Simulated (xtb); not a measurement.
Geometry relaxation, with input and output: C3H7BO (part 4 of 4)

C3H7BO; GFN1-xTB (xtb 6.7.1). 

Geometry of the input (Å):
```
B  -1.5826  0.0335  0.0232
C  -0.3352  -0.1573  0.9107
C  0.7977  0.1006  -0.1076
C  1.2535  -0.7632  -0.7715
O  0.9574  1.5489  -0.2978
H  -2.0508  1.1156  -0.3322
H  -2.0554  -0.8699  -0.5790
H  -0.1796  -1.2089  1.3125
H  -0.3855  0.6206  1.6722
H  2.1127  -0.5613  -1.4328
H  1.0914  -1.8298  -0.6603
H  0.4662  2.1059  0.3531
```

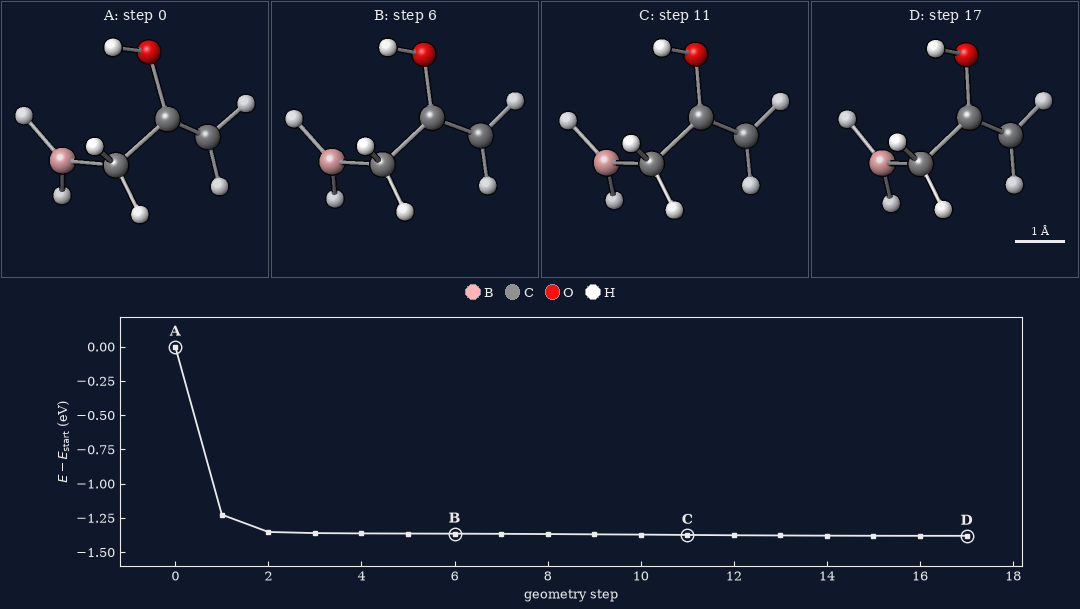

**Figure 1.** Frames of the relaxation (ball-and-stick view, seen at a tilt) above the curves, on which the letters mark them (steps are counted from 0).

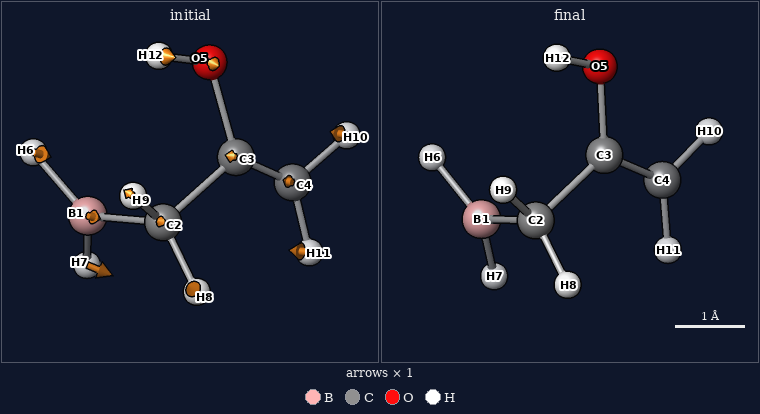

**Figure 2.** Before (left) and after (right) the relaxation, at one scale (ball-and-stick view, seen at a tilt). The orange arrows give the displacements, at true length. The energy falls by 1.380 eV in 17 geometry steps. The largest move after the best rigid fit is that of H7, 0.43 Å. By element the largest moves are H 0.43 Å, B 0.26 Å, O 0.25 Å, C 0.20 Å. Among the contacts that change: C3–C4 1.181 → 1.337 Å, C3–O5 1.469 → 1.357 Å, C2–H8 1.136 → 1.089 Å, B1–H6 1.231 → 1.184 Å. Among the angles that change: B1–C2–C3 101.1° → 89.2°, B1–C2–H9 106.0° → 117.2°, C2–C3–O5 109.2° → 117.3°. (Atoms are counted from 1 in the order of the input.)

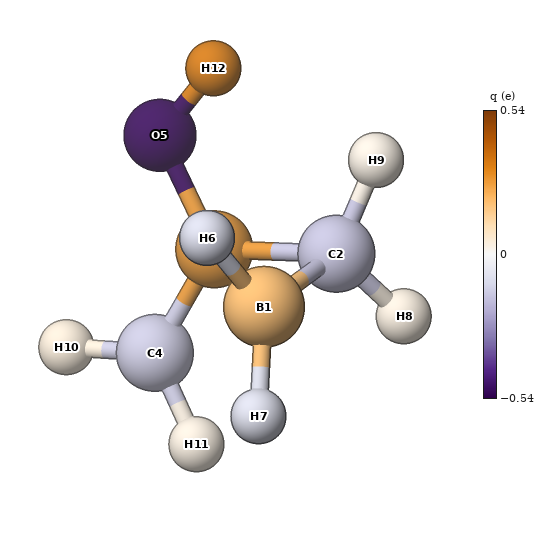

**Figure 3.** Mulliken charges, as the colour of each atom (ball-and-stick view, seen at a tilt; atoms are numbered from 1 in the order of the input). By element: B +0.19, C −0.16 to +0.29, O −0.52 and H −0.08 to +0.35 e.

Summary:

| quantity | value |
| --- | --- |
| outcome | converged |
| electrons treated | 28 |
| total energy | −16.157120 hartree |
| dispersion energy | −0.003777 hartree |
| basis functions | 34 |
| HOMO | −11.38 eV |
| LUMO | −7.44 eV |
| dipole moment | 2.32 D |
| wall time | 0.76 s |
| peak memory | 0.072 GiB |

Remarks:

Settings noted for this run: method = gfn1-xtb; task = optimise; opt_level = normal; x = {}; partner = base.

Hardware used: one thread of Intel Xeon at 2.5 GHz (Skylake/Cascade Lake). The host was shared with other jobs.
